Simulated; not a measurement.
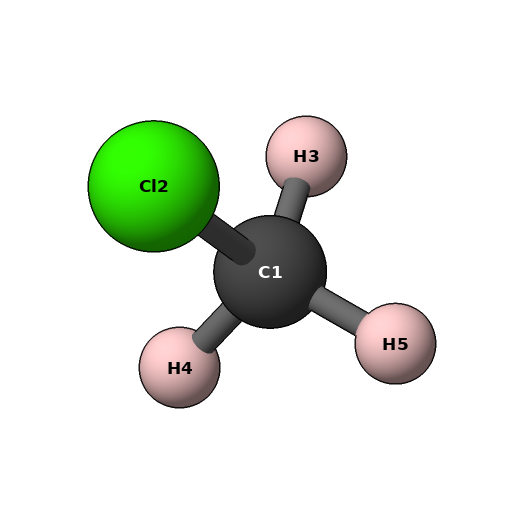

The questions are on Mulliken charges. Computed geometry: PBE-D4/def2-SVP optimisation. No frequency run is at hand to confirm it as a minimum. Properties computed with RKS PBE-D4/def2-SVP.

Give the Mulliken charges atom by atom.

```
atom  value (e)
  C1      −0.07
 Cl2      −0.18
  H3       0.08
  H4       0.08
  H5       0.08
```

Mulliken values depend strongly on the basis set and can even reverse the polarity of a bond.

The run behind this (5 atoms in its input) took 2.2 s (wall time) on 2 threads (processor not recorded). The program was a development build.
